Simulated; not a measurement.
## Run report: W₃S, single-point calculation

W₃S (P6/mmm, 4 atoms in the cell), computed with DFT PBE, scalar-relativistic, plane waves, PAW, spin-polarised.

The structure was made by swapping elements on the sites of another compound; it need not be a known phase. It belongs to a series of runs on one base structure; here: Li3N type (P6/mmm, No. 191). Figures and captions count atoms from 1; the log counts them from 0 in places.

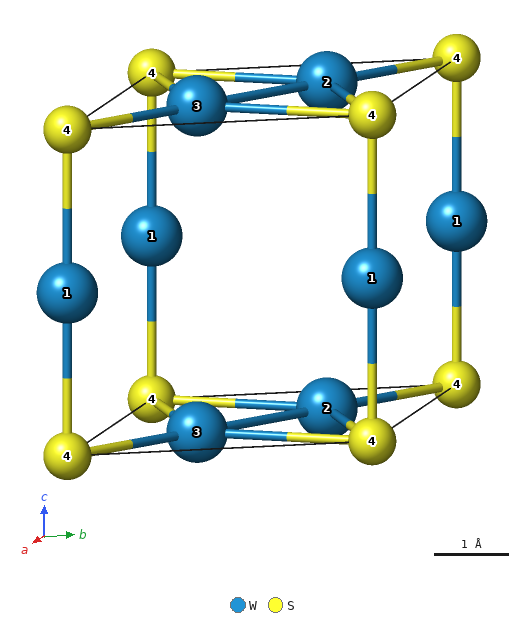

Figure 1. The input geometry (ball-and-stick view of the cell of the calculation, seen slightly off an axis; atoms are numbered from 1 in the order of the input).

## Key numbers

- outcome: converged
- space group (tolerance 0.01 Å): P6/mmm (191)
- electrons treated: 48
- free energy: −32050.3872 eV
- Fermi energy: 16.639 eV
- gap on the k-point mesh: none (metallic)
- net moment of the cell: 0.60 μB
- integrated absolute moment: 0.69 μB
- pressure: 7.22 GPa
- largest force (length of the vector): under 0.001 eV/Å
- hardware: 1 thread of Intel Xeon @ 2.50GHz (Skylake/Cascade Lake), 12 GiB of memory available, shared host
- wall time: 10 s
- peak memory: 0.42 GiB

## Notes

Warnings of the run: spin is on but no starting moments are given. Spin–orbit coupling is left out, which matters for W.

## The input
```yaml
crystal:
  lattice:
    - [4.2928955742, 0.0, 0.0]
    - [-2.1464477871, 3.7177566231, 0.0]
    - [0.0, 0.0, 4.5307058002]
  atoms:
    - { symbol: W, position: [0.0, 0.0, 0.5] }
    - { symbol: W, position: [0.3333333333, 0.6666666667, 0.0] }
    - { symbol: W, position: [0.6666666667, 0.3333333333, 0.0] }
    - { symbol: S, position: [0.0, 0.0, 0.0] }
basis:
  ecutwfc: 420
kpoints:
  mp_grid: { grid: [6, 6, 4] }
hamiltonian:
  xc: pbe
scf:
  occupations: { method: gaussian, width: 0.1 }
  lower_state_search: "off"
output:
  forces: true
  stress: true
  eigenvalues: true
  populations: true
magnetization:
  spin_polarized: true
```

Launch command:
```bash
dft run input.yaml --threads 1 --pin off --max-ram 2560MiB --backend cpu --events-out ev --progress --plain --runs-dir out
```

## Log
```
band count auto-derived: 34 (N_el = 48.0; filled up to band 24; 29 by the electrons, moments and atoms)
Engine: dft, x86_64-unknown-linux-gnu
Pseudopotentials: kind: paw
Pseudopotential: W, paw, valence charge 14, recommended cutoff 420 eV (normal), W.paw
Pseudopotential: S, paw, valence charge 6, recommended cutoff 420 eV (normal), S.paw
Functional definition: PBE
  parameter kappa = 0.804
  parameter beta = 0.06672455060314922
  exchange = pbe_x(kappa = kappa, mu = beta*pi^2/3)
  correlation = pbe_c(beta = beta)
Crystal: 4 atoms, lattice volume = 72.310 Å³
Basis set: ecut = 420 eV, 1413 PW (Γ), exchange–correlation on 60×60×64 points (8 copies of the dense FFT grid, shifted against one another)
Bands: 34, of which v1, the nominal top of the filled ones, is band 24 counted from 1 (23 counted from 0)
Symmetry: 24 space group operations
Space group: P6/mmm (ITA 191), of the structure as read, at distance tolerance 4.2e-5 Å
k-points: 21 of 144
Non-local potential: W, projectors of the file, l = 0: 3, l = 1: 2, l = 2: 2, l = 3: 1
Non-local potential: S, projectors of the file, l = 0: 2, l = 1: 2, l = 2: 2
PAW form: soft (Blöchl's): semilocal exchange-correlation on the pseudo side does not see the compensation charge
PAW one-centre angular grid: W, 590 points (default); XC on 64 Gauss nodes
PAW one-centre angular grid: S, 110 points (default); XC on 64 Gauss nodes
Initial density: superposition of atomic densities (chi_scale 0.1, normalization cell, long waves kept (reshape's long-wave potential 0.00 eV rms))
Initial wavefunctions: pseudopotential atomic-orbital guess
Functional: x = pbe(κ = 0.804, μ = 0.2195149727645171), c = pbe(β = 0.06672455060314922)
SCF iter   1: F=—  HF=-32051.542238 eV  |F-HF|=—  |Δ(HF+E_count)|=         —  Δρ=3.47e-2 (↑3.47e-2 ↓3.47e-2)  dr2=8.81e0  dr2_m=0.00e0  M=0.000 μB ∫|m|=0.000 μB  β_m=0.30  ethr=3.10e-3  ⟨swp⟩=5.6  Hψ=3164  notcnv=0
preconditioner: auto → Kerker (q_TF=auto, 2.548 Å⁻¹)  [metal: Δε(μ)=0.013 eV  Ē_g=7.856 eV  σ=0.100 eV  W_gap=0.07  n_scr=20 (ndim 8)  ℏωp=21.4 eV  f_vac=0.000  D(μ)=4.77/eV (n_scr^D=58)]
spin=Collinear: Kerker preconditioning applied to the charge; magnetization (m = ρ↑ − ρ↓) channel mixes plain (no charge-response kernel on spin).
SCF iter   2: F=—  HF=-32050.679537 eV  |F-HF|=—  |Δ(HF+E_count)|=   8.63e-1  Δρ=1.93e-2 (↑1.93e-2 ↓1.93e-2)  dr2=1.40e0  dr2_m=0.00e0  M=0.000 μB ∫|m|=0.000 μB  β_m=0.40  ethr=3.10e-3  ⟨swp⟩=2.1  Hψ=1033  notcnv=0  defer=33
SCF iter   3: F=—  HF=-32046.115364 eV  |F-HF|=—  |Δ(HF+E_count)|=    4.56e0  Δρ=5.63e-2 (↑5.63e-2 ↓5.11e-2)  dr2=5.88e-1  dr2_m=1.83e0  M=5.415 μB ∫|m|=5.415 μB  ethr=2.91e-3  ⟨swp⟩=2.0  Hψ=805  notcnv=0  defer=35
Mixer restart at iter 3: flushing history
SCF iter   4: F=—  HF=-32049.701769 eV  |F-HF|=—  |Δ(HF+E_count)|=         —  Δρ=3.35e-2 (↑3.28e-2 ↓3.35e-2)  dr2=2.18e-1  dr2_m=6.69e-1  M=1.945 μB ∫|m|=1.945 μB  β_m=0.40  ethr=1.22e-3  ⟨swp⟩=3.9  Hψ=3189  notcnv=0  defer=103
SCF iter   5: F=—  HF=-32050.030318 eV  |F-HF|=—  |Δ(HF+E_count)|=   3.29e-1  Δρ=2.33e-2 (↑2.29e-2 ↓2.33e-2)  dr2=1.32e-1  dr2_m=3.23e-1  M=1.633 μB ∫|m|=1.634 μB  β_m=0.70  ethr=4.55e-4  ⟨swp⟩=1.5  Hψ=1645  notcnv=0  defer=84
SCF iter   6: F=—  HF=-32050.390611 eV  |F-HF|=—  |Δ(HF+E_count)|=   3.60e-1  Δρ=7.74e-3 (↑4.29e-3 ↓7.74e-3)  dr2=1.86e-1  dr2_m=1.00e-2  M=0.752 μB ∫|m|=0.934 μB  β_m=0.56  ethr=2.75e-4  ⟨swp⟩=2.0  Hψ=2385  notcnv=0  defer=84
SCF iter   7: F=—  HF=-32050.379528 eV  |F-HF|=—  |Δ(HF+E_count)|=   1.11e-2  Δρ=3.41e-3 (↑2.01e-3 ↓3.41e-3)  dr2=7.08e-3  dr2_m=4.16e-3  M=0.743 μB ∫|m|=0.923 μB  β_m=0.78  ethr=2.75e-4  ⟨swp⟩=1.2  Hψ=1701  notcnv=0  defer=74
SCF iter   8: F=—  HF=-32050.385277 eV  |F-HF|=—  |Δ(HF+E_count)|=   5.75e-3  Δρ=1.47e-3 (↑1.47e-3 ↓6.53e-4)  dr2=1.50e-3  dr2_m=6.56e-4  M=0.698 μB ∫|m|=0.846 μB  β_m=0.87  ethr=1.48e-5  ⟨swp⟩=2.0  Hψ=2209  notcnv=0  defer=72
SCF iter   9: F=—  HF=-32050.386470 eV  |F-HF|=—  |Δ(HF+E_count)|=   1.19e-3  Δρ=7.32e-4 (↑7.32e-4 ↓4.63e-4)  dr2=2.08e-4  dr2_m=2.00e-4  M=0.664 μB ∫|m|=0.790 μB  β_m=0.93  ethr=3.12e-6  ⟨swp⟩=2.0  Hψ=1908  notcnv=0  defer=72
SCF iter  10: F=—  HF=-32050.387082 eV  |F-HF|=—  |Δ(HF+E_count)|=   6.13e-4  Δρ=2.32e-4 (↑2.32e-4 ↓1.73e-4)  dr2=1.99e-5  dr2_m=2.42e-5  M=0.630 μB ∫|m|=0.730 μB  β_m=0.97  ethr=4.34e-7  ⟨swp⟩=2.6  Hψ=2389  notcnv=0  defer=72
SCF iter  11: F=—  HF=-32050.387156 eV  |F-HF|=—  |Δ(HF+E_count)|=   7.40e-5  Δρ=6.02e-5 (↑6.02e-5 ↓5.60e-5)  dr2=2.65e-6  dr2_m=1.79e-6  M=0.610 μB ∫|m|=0.700 μB  β_m=0.98  ethr=4.15e-8  ⟨swp⟩=2.9  Hψ=2501  notcnv=0  defer=72
SCF iter  12: F=—  HF=-32050.387164 eV  |F-HF|=—  |Δ(HF+E_count)|=   7.25e-6  Δρ=1.41e-5 (↑1.20e-5 ↓1.41e-5)  dr2=5.77e-7  dr2_m=5.19e-8  M=0.602 μB ∫|m|=0.689 μB  β_m=0.99  ethr=5.51e-9  ⟨swp⟩=2.8  Hψ=2445  notcnv=0  defer=72
iter 13 did not close the SCF: its close was put off for a magnetic moment that had not settled (scf_convergence_deferred on its scf_iter line)
SCF iter  13: F=-32050.387164 eV  HF=-32050.387164 eV  |F-HF|=2.44e-10  |Δ(HF+E_count)|=   6.71e-8  Δρ=4.16e-6 (↑4.16e-6 ↓3.34e-6)  dr2=2.44e-8  dr2_m=6.21e-9  M=0.601 μB ∫|m|=0.688 μB  β_m=1.00  ethr=2.08e-10  ⟨swp⟩=8.9  Hψ=6540  notcnv=0
SCF iter  14: F=-32050.387164 eV  HF=-32050.387164 eV  |F-HF|=4.62e-10  |Δ(HF+E_count)|=   2.64e-8  Δρ=8.70e-7 (↑8.70e-7 ↓7.01e-7)  dr2=1.80e-9  dr2_m=1.75e-10  M=0.601 μB ∫|m|=0.688 μB  ethr=5.09e-11  ⟨swp⟩=2.1  Hψ=4501  notcnv=0
SCF 1 converged in 14 iterations: F = -32050.387164 eV  dr2 = 1.80e-9
  greatest PAW one-centre occupation: 1.000 electrons in one spin orbital (limit 2), on the W atom at site 0 (counted from 0), in its partial waves of l = 0
```

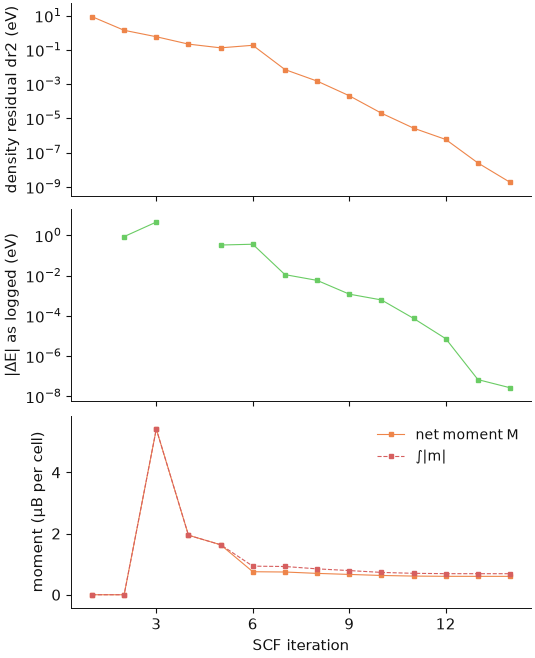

Figure 2. Convergence of the self-consistent field: density residual dr2, size of the energy change and magnetic moment against the SCF iteration. The residual falls almost steadily, with no more than small rises. The net moment goes from 0.0 to 0.6 μB per cell, with excursions between 0.0 and 5.4 on the way.

```
SCF converged after 14 iterations
Magnetization: 0.6012 μB (24.3006 up, 23.6994 down)
Absolute magnetization: 0.6891 μB (∫|ρ↑−ρ↓|, with the PAW one-centre terms)
Spin contamination: 0.0253 ħ² per cell (⟨S²⟩ above its minimum at these occupations)
Per-site moments (μB) at R_I (Å): [(0.33268128541950237, 0.93445807129125), (0.002829992752778027, 1.0223830713457602), (0.0028299927527779606, 1.0223830713457602), (-0.003718784835586628, 0.93445807129125)]
Free energy (F): -32050.387164 eV
Harris-Foulkes:  -32050.387164 eV  (|F-HF|=4.62e-10)
Internal energy: -32050.367149 eV  (E = F + TS)
E sigma→0 (E₀):  -32050.377157 eV
Entropy (-TS):   -0.020014 eV (-5.004 meV/atom)
Fermi energy:    16.638573 eV
--- Per-component energies (eV) ---
  E_band       = -445.348934
  E_kinetic    = 1471.245398
  E_local      = -2973.128042  (includes V_loc(G=0)·N_el)
  E_nonlocal   = 35.171312
  E_hartree    = 1104.621232
  E_xc         = -897.719987
  E_vxc        = -803.823783  (∫ρ·V_xc dr)
  E_paw        = -26290.892033  (= ΣΔE_a)
  E_vpaw       = -384.057084  (= ΣTr[D̂ρ^β])
  E_aug_tail   = -0.000181  (compensation charges beyond the density's cutoff)
  E_ewald      = -4499.664850
  E_smearing   = -0.020014  (= −TS)
  E_closure    = 0.000000  (closes the sum)
  Σ components = -32050.387164   (vs F -32050.387164, Δ=0.00e0)
--- Forces (eV/Å), atoms counted from 1 ---
  atom   1  W      0.00000000    -0.00000000     0.00000000
  atom   2  W      0.00000000     0.00000000     0.00000000
  atom   3  W      0.00000000    -0.00000000     0.00000000
  atom   4  S      0.00000000     0.00000000     0.00000000
  max |Σ_I F_I| component: 1.85e-17 eV/Å
--- Stress (GPa, compression-positive) ---
       16.619339       0.000000       0.000000
        0.000000      16.619339       0.000000
        0.000000       0.000000     -11.578166
  P = ⅓ Tr σ = 7.2202 GPa (72.202 kbar)
--- Band table (eV; the first three rows and the last of 42) ---
  k-point 0 ↑: bands = ["-57.8950", "-57.1560", "-56.8598", "-22.3808", "-22.1106", "-22.1106", "-22.1032", "-22.1032", "-21.5544", "-21.1875", "-20.7444", "-20.7444", "-0.3202", "9.0626", "9.0626", "11.3126", "11.3866", "14.0809", "14.2244", "14.2244", "14.7560", "14.7560", "15.3476", "15.3476", "16.6028", "16.6028", "17.7924", "19.0394", "20.0167", "20.0167", "21.4216", "21.6728", "23.1322", "23.1322"]
  k-point 1 ↑: bands = ["-57.8949", "-57.1560", "-56.8598", "-22.3819", "-22.1105", "-22.1105", "-22.1018", "-22.1018", "-21.5636", "-21.1883", "-20.7458", "-20.7458", "0.0306", "8.8330", "8.8330", "9.3375", "12.0418", "13.9970", "13.9970", "14.9944", "15.1351", "15.1351", "16.0180", "16.0180", "17.0503", "17.0503", "17.2073", "18.2203", "19.1539", "19.1539", "22.2655", "22.9020", "22.9020", "23.2452"]
  k-point 2 ↑: bands = ["-57.8948", "-57.1560", "-56.8598", "-22.3831", "-22.1103", "-22.1103", "-22.1004", "-22.1004", "-21.5727", "-21.1890", "-20.7472", "-20.7472", "0.4447", "7.9880", "8.6360", "8.6360", "13.0847", "13.6279", "13.6279", "15.1787", "15.4064", "16.1600", "16.1600", "16.9194", "16.9194", "17.4136", "17.4136", "17.7236", "17.7236", "18.7774", "22.3210", "22.3210", "23.3864", "23.3864"]
  k-point 20 ↓: bands = ["-57.6719", "-57.0074", "-57.0074", "-22.3991", "-22.1134", "-21.7568", "-21.7568", "-21.4324", "-21.4324", "-21.3832", "-21.3832", "-20.4989", "1.1219", "7.7708", "8.9659", "8.9659", "13.5579", "13.5579", "14.0100", "14.1262", "14.1262", "14.1418", "16.0937", "16.0937", "16.5511", "16.5511", "18.9579", "19.2433", "19.2433", "20.0943", "21.3204", "21.3204", "22.4760", "23.6450"]
--- Löwdin populations: 4 sites ---
  site symbol       q [e]    m [muB]
     0      W     13.8567     0.6103
     1      W     13.9298    -0.0042
     2      W     13.9298    -0.0042
     3      S      5.7024    -0.0137
  spilling = 0.012110 (of n_electrons = 48.000000)
```

## File populations.tsv
```
# site	symbol	l	j	q_up	q_dn
# orbitals = lowdin
# n_electrons = 48.000000
# spilling = 0.012110
0	W	0_5S	-	0.991416	0.991461
0	W	0_6S	-	0.383130	0.353857
0	W	1_5P	-	2.996865	2.996794
0	W	2_5D	-	2.862073	2.281070
1	W	0_5S	-	0.978615	0.978555
1	W	0_6S	-	0.370526	0.380056
1	W	1_5P	-	2.990169	2.989857
1	W	2_5D	-	2.623516	2.618543
2	W	0_5S	-	0.978615	0.978555
2	W	0_6S	-	0.370526	0.380056
2	W	1_5P	-	2.990169	2.989857
2	W	2_5D	-	2.623516	2.618543
3	S	0_3S	-	0.770266	0.770508
3	S	1_3P	-	2.074069	2.087536
```

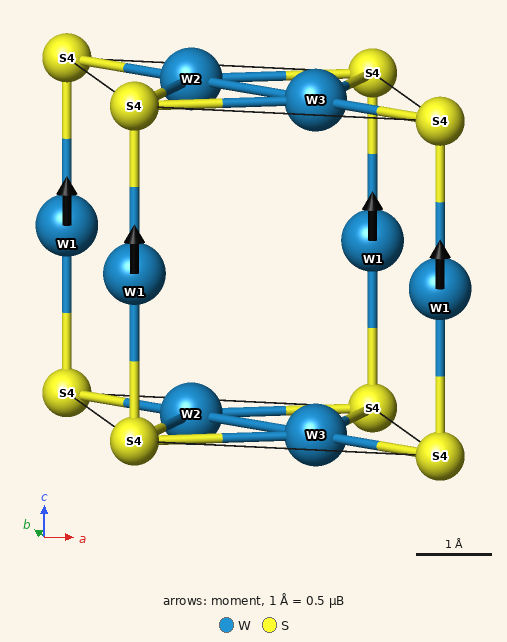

Figure 3. Magnetic moments of the sites as black arrows (ball-and-stick view of the cell of the calculation, seen slightly off an axis; atoms are numbered from 1 in the order of the input); small moments hardly show. The run is collinear, so the axis drawn is arbitrary. Site moments: W1 (0.33 μB). They are counted near the atoms and needn't add up to the moment of the cell.

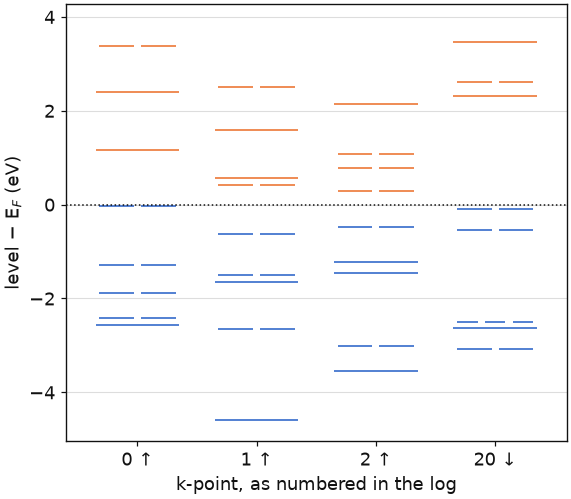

Figure 4. Kohn–Sham levels near the Fermi level (dotted) at the few k-points that the log prints; levels within 0.02 eV of each other stand side by side. The system is metallic on the full mesh.
